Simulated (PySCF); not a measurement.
Atomic calculation, with input and output: He

- system: He, configuration 1s1 2p1, multiplicity 3.
- method: unrestricted B97-3, aug-cc-pVQZ-DK, spin-free X2C-1e, Gaussian nucleus (PySCF)

**Input**
```python
from pyscf import gto, scf, dft, mp, cc
import basis_set_exchange as bse
mol = gto.M(atom="He 0 0 0", charge=0, spin=2, symmetry="D2h",
            basis=gto.basis.parse(bse.get_basis("aug-cc-pVQZ-DK", elements=["He"], fmt="nwchem")),
            nucmod="G")
mf = dft.UKS(mol, xc="HYB_GGA_XC_B97_3").sfx2c1e()
mf.irrep_nelec = {'Ag': (1, 0), 'B2u': (1, 0)}
mf.kernel()
```

The script is an equivalent of what the driver set up; the driver started from orbitals of its own, so the log can be shorter than this script's would be, and it computed the properties (radii, ⟨L²⟩, response) afterwards. It held the occupations shell by shell, which the script's counts by irreducible representation don't always enforce.

**Log (extracts)**
```
damping factor = 0
level_shift factor = 0
DIIS = <class 'pyscf.scf.diis.CDIIS'>
diis_start_cycle = 1
diis_space = 10
diis_damp = 0
SCF conv_tol = 1e-09
SCF conv_tol_grad = None
number electrons alpha = 2  beta = 0
XC functionals = HYB_GGA_XC_B97_3
    T. W. Keal and D. J. Tozer.,  J. Chem. Phys. 123, 121103 (2005)
cycle= 1 E= -2.0737726254449  delta_E= -0.000409  |g|= 0.00264  |ddm|= 0.0784
cycle= 2 E= -2.0737742693473  delta_E= -1.64e-06  |g|= 0.000177  |ddm|= 0.0057
cycle= 3 E= -2.0737742833293  delta_E= -1.4e-08  |g|= 1e-05  |ddm|= 0.000374
cycle= 4 E= -2.07377428339813  delta_E= -6.88e-11  |g|= 4.79e-07  |ddm|= 1.99e-05
converged SCF energy = -2.07377428339813  <S^2> = 2  2S+1 = 3
```

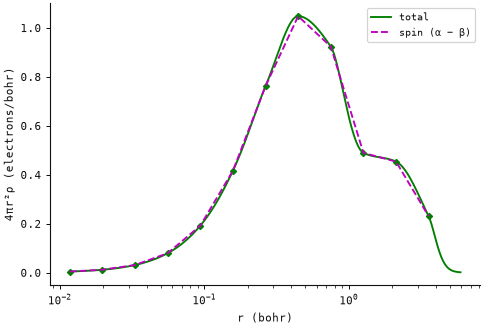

Figure 1. Spherically averaged radial density 4πr²ρ of the mean field and its spin part; markers are the stored points, which are sparse, and the line is a monotone interpolation between them. The largest stored value is 1.05 electrons/bohr at r = 0.45 bohr. Root-mean-square radii of the shells: 1s 0.901, 2p 2.75 bohr. That of 2p is set by the basis, since the level lies above zero.

**Summary**

- outcome: converged; a filled orbital lies above zero
- total energy: −2.073774 hartree
- ⟨S²⟩: 2.000
- ⟨L²⟩: 2.00
- SCF iterations: 4
- hardware: 1 CPU thread, shared host

**Notes**

The highest filled orbital (2p, 0.648 eV) lies above zero. Either the basis lacks functions of the right size for that shell or the functional's self-interaction leaves it unbound, so its level and radius depend on the basis and aren't properties of the atom. The driver held the occupations shell by shell, and empty s levels lie below the filled 2p. This is not the ground configuration of the species.
